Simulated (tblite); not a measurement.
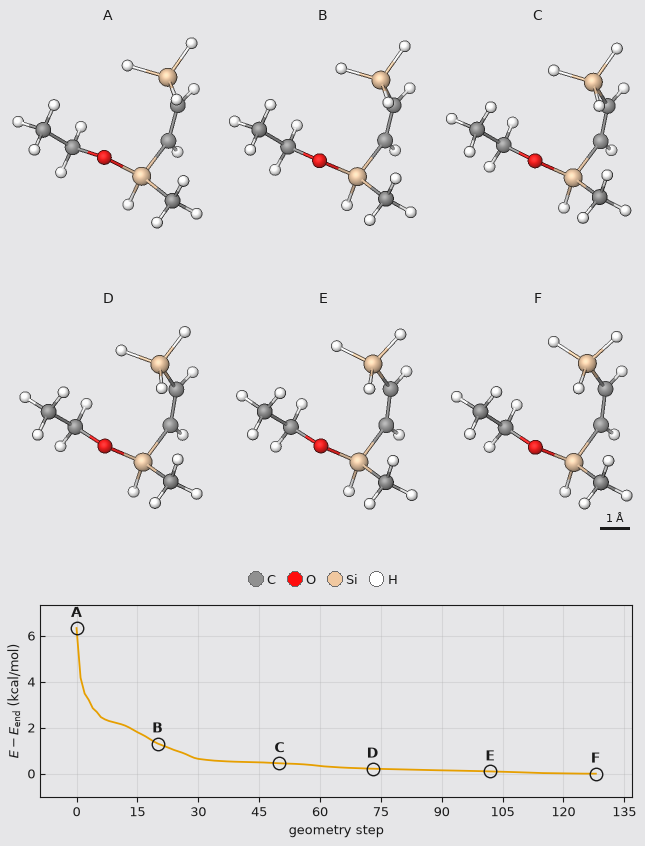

Frames of a relaxation of C5H14OSi2, marked on the history of the run. The picture is a ball-and-stick view, seen face on.

Computed with GFN2-xTB geometry optimisation, gas phase in tblite 0.8.0. 

### Describe the path.

After 128 geometry steps the energy has fallen by 6.34 kcal/mol. An H atom moves most after the best rigid fit: 1.04 Å. By element the largest moves are H 1.04 Å, Si 0.41 Å, C 0.34 Å, O 0.32 Å. Near-neighbour distances that change, for instance: C–Si 1.840 → 1.893 Å, C–O 1.444 → 1.400 Å, O–Si 1.664 → 1.625 Å, H–Si 1.488 → 1.459 Å. Bond angles that change, for instance: C–O–Si 117.9° → 128.8°, O–Si–C 111.2° → 103.0°, C–Si–H 108.0° → 111.7°. Among other motions, groups turn about C–Si by about 25°, O–Si by about 20°. From step 0 to 20: an H atom moves most (0.18 Å), energy −5.02 kcal/mol. From step 20 to 50: an H atom moves most (0.24 Å), energy −0.86 kcal/mol. From step 50 to 73: an H atom moves most (0.27 Å), energy −0.24 kcal/mol. From step 73 to 102: an H atom moves most (0.27 Å), energy −0.12 kcal/mol. From step 102 to 128: an H atom moves most (0.21 Å), energy −0.10 kcal/mol.

| step | E − E(0), kcal/mol |
| --- | --- |
| 0 | 0.00 |
| 1 | -2.16 |
| 2 | -2.85 |
| 3 | -3.12 |
| 4 | -3.49 |
| 5 | -3.65 |
| 6 | -3.88 |
| 7 | -3.97 |
| 8 | -4.04 |
| 9 | -4.09 |
| 10 | -4.14 |
| 16 | -4.62 |
| 22 | -5.16 |
| 29 | -5.65 |
| 35 | -5.78 |
| 41 | -5.82 |
| 47 | -5.86 |
| 53 | -5.90 |
| 60 | -6.00 |
| 66 | -6.08 |
| 72 | -6.12 |
| 78 | -6.14 |
| 85 | -6.17 |
| 91 | -6.19 |
| 97 | -6.21 |
| 103 | -6.25 |
| 109 | -6.28 |
| 116 | -6.31 |
| 122 | -6.33 |
| 128 | -6.34 |

The GFN2-xTB geometry optimisation behind this (22 atoms in its input) took 1.9 s of wall time on one thread of Arm Neoverse N1, with a peak memory of 0.18 GiB. The host was shared, so the time is rough.
